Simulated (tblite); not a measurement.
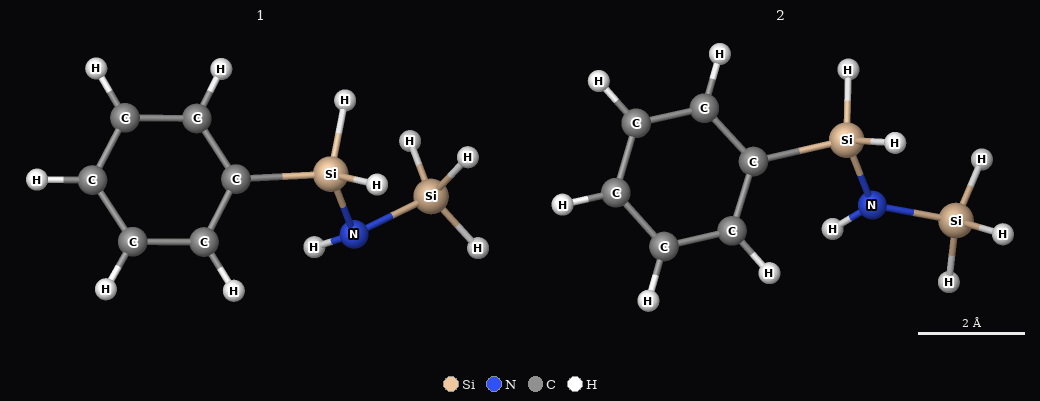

Two geometries of C$_{6}$H$_{11}$NSi$_{2}$, drawn at one scale. One is the start of a relaxation, the other its converged end. The picture is a ball-and-stick view, seen at a tilt.

The calculation used GFN2-xTB geometry optimisation, gas phase in tblite 0.8.0. 

Question: Which one is relaxed?

Answer: Structure 2 is the relaxed one. Over 176 geometry steps the energy falls by 53.0 kJ/mol. An H atom moves most after the best rigid fit: 1.50 Å. By element the largest moves are H 1.50 Å, Si 0.67 Å, N 0.55 Å, C 0.36 Å. Among the contacts that change: N–Si 1.804 → 1.731 Å, N–Si 1.782 → 1.731 Å, H–Si 1.494 → 1.462 Å, C–Si 1.854 → 1.885 Å. Bond angles that change, for instance: Si–N–Si 105.1° → 127.8°, N–Si–H 113.6° → 105.5°, N–Si–C 112.6° → 106.8°. Cost: 1.4 s on 1 thread of Arm Neoverse V2, on a shared host.
